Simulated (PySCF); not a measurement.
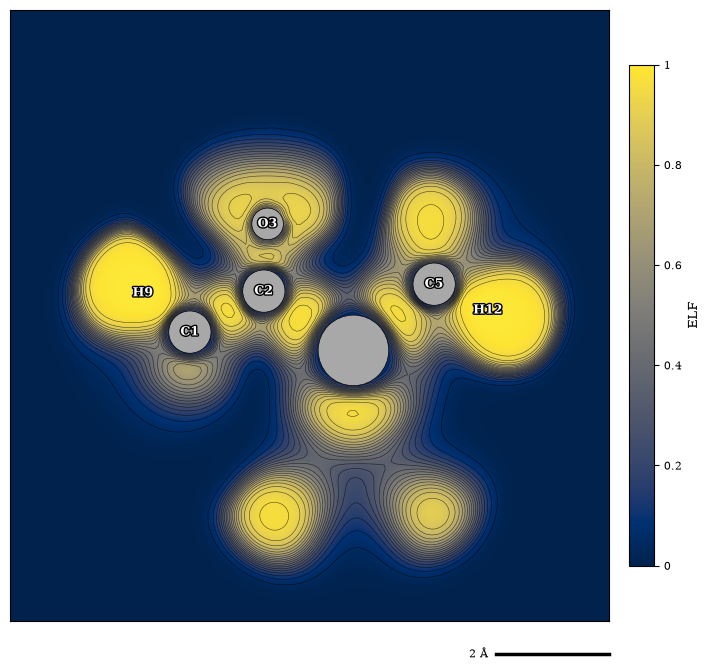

The picture shows: C3H12OSi3 (SMILES CC(=O)[Si](C)([SiH3])[SiH3]). Electron localisation function on the plane of atoms C2, C1 and H9. Grey discs cover the atomic cores.

Geometry: GFN2-xTB.

The calculation used PySCF, PBE0/pcSseg-1, SCF density, gas phase, non-relativistic.

```xyz
19

C     2.2922   -0.2653   -0.9196
C     1.5126   -0.4104    0.3637
O     2.0283   -0.8032    1.3860
Si   -0.3727    0.0311    0.3092
C    -0.9082    0.0837    2.1432
Si   -0.6022    2.1514   -0.6436
Si   -1.3942   -1.7807   -0.7571
H     2.3721    0.7944   -1.1558
H     3.2896   -0.6892   -0.8228
H     1.7575   -0.7511   -1.7325
H    -0.6722   -0.8510    2.6451
H    -1.9778    0.2539    2.2396
H    -0.3965    0.8759    2.6841
H    -2.0088    2.5585   -0.6924
H     0.1162    3.2195    0.0599
H    -0.1141    2.1786   -2.0274
H    -2.8455   -1.5924   -0.8385
H    -1.1717   -3.0762   -0.1103
H    -0.9142   -1.9183   -2.1381
```

What does the map show?

The plane passes through C, O and H nuclei. C–O (1.21 Å): the ELF peaks at about 0.85 between the atoms: a multiple bond. C–C (1.51 Å): the ELF peaks at about 0.95 between the atoms, as expected for a covalent bond. C–H (1.09 Å): the ELF climbs to about 1 towards the hydrogen, as it does in any bond to H (a covalent bond by its length). The ELF also peaks beside O3, away from the bonds: lone-pair regions.

Run time: the PBE0/pcSseg-1 NMR shielding run behind this (19 atoms in its input) took 44 s of wall time on one thread of Arm Neoverse V1, with a peak memory of 0.89 GiB. The host was shared with other jobs, which can slow a run.
